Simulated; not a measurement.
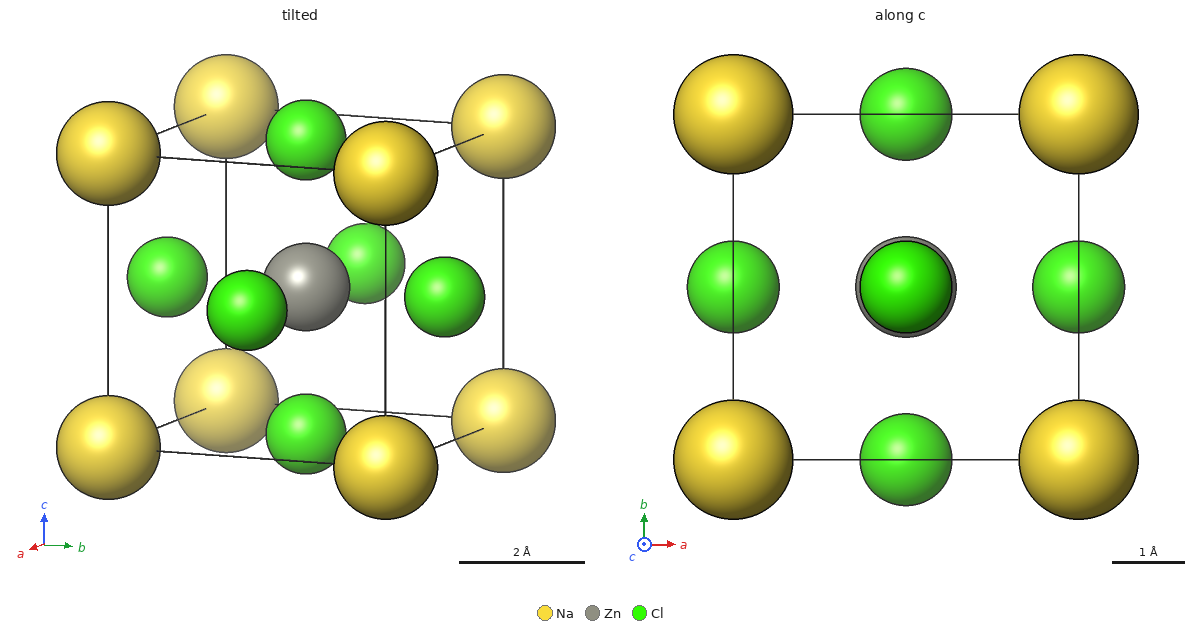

The figure gives a spheres-only picture of the atoms, viewed slightly off an axis and along the c axis. The unit cell is drawn as a box.

NaZnCl₃, a = 4.858 Å, b = 4.858 Å, c = 4.809 Å, α = 90.00°, β = 90.00°, γ = 90.00°. Strictly the space group is P4/mmm (No. 123, within 0.01 Å). It is a distorted form of a primitive cubic structure, space group Pm-3m (No. 221) within 0.25 Å: cubic perovskite. The structure was taken from a structure type filled with these elements by a generator (whether the compound takes this form wasn't checked). The cell was then strained or its atoms displaced on purpose. It was run through an electronic-structure code as a DFT input.

This one geometry was computed with an electronic-structure code (DFT, plane waves, PAW) at three levels of theory: r2SCAN, HSE06 and PBE. It was relaxed with r2SCAN and then strained.

How does the band gap change with the level of theory?

Answer. PBE: a gap of 1.69 eV, indirect; r2SCAN: a gap of 2.35 eV, indirect; HSE06: a gap of 3.21 eV, indirect.

Collect the results in a table.

Answer.
| level | cutoff (eV) | k-mesh of the run's cell | gap (eV) | pressure (GPa) |
| --- | --- | --- | --- | --- |
| r2SCAN | 500 | 6×6×6 | 2.35 | 0.5 |
| HSE06 | 420 | 4×4×4 | 3.21 | 1.1 |
| PBE | 420 | 6×6×6 | 1.69 | 1.8 |

Gaps are taken on the k-mesh, the band path or extra points of each run.

Wall-clock times with 5 atoms in the input: PBE single point, 7.6 s; r2SCAN single point, 17 s; HSE06 single point, 2.1 min. They ran on 2 threads of Arm Neoverse N1. Launch command: `dft run input.yaml --threads 2 --pin off --max-ram 2211MiB --backend cpu --events-out ev --progress --plain --runs-dir out`. This isn't a like-for-like benchmark. The hosts were shared with other jobs. The program was a development build.
